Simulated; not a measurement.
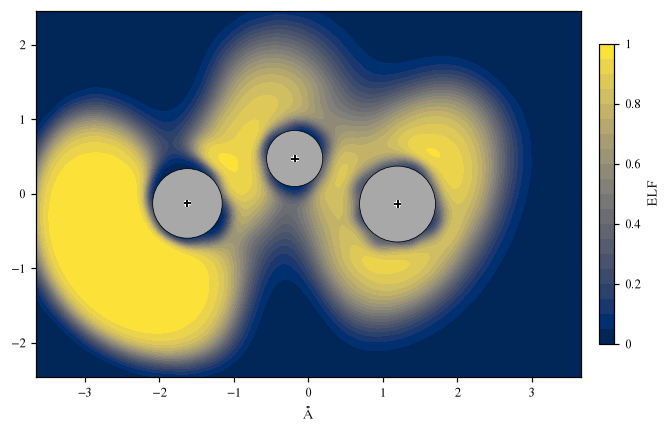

The electron localisation function on a plane through atoms (crosses mark nuclei in the plane; grey discs cover the cores).

Theory: RKS PBE0-D4/def2-TZVPP.

Candidates:
A. CBClF (charge +1)
B. BF$_{3}$H$_{4}$OSi
C. C$_{2}$H$_{8}$OSi···H$_{2}$

### Which system is this?

Candidate A: CBClF on the plane of atoms B2, C3 and Cl4, which holds B, C and Cl. C–Cl (1.51 Å): the ELF peaks at about 0.85 between the atoms (a covalent bond). C–B (1.56 Å): the ELF peaks at about 0.95 between the atoms; a covalent bond.

Run times: 3 timed runs behind this (PBE0-D4/def2-TZVPP; inputs of 4 to 14 atoms) took 0.55 to 0.85 s of wall time each, on 2 to 8 threads of AMD EPYC 9R45. The hosts were shared, and the program was a development build.
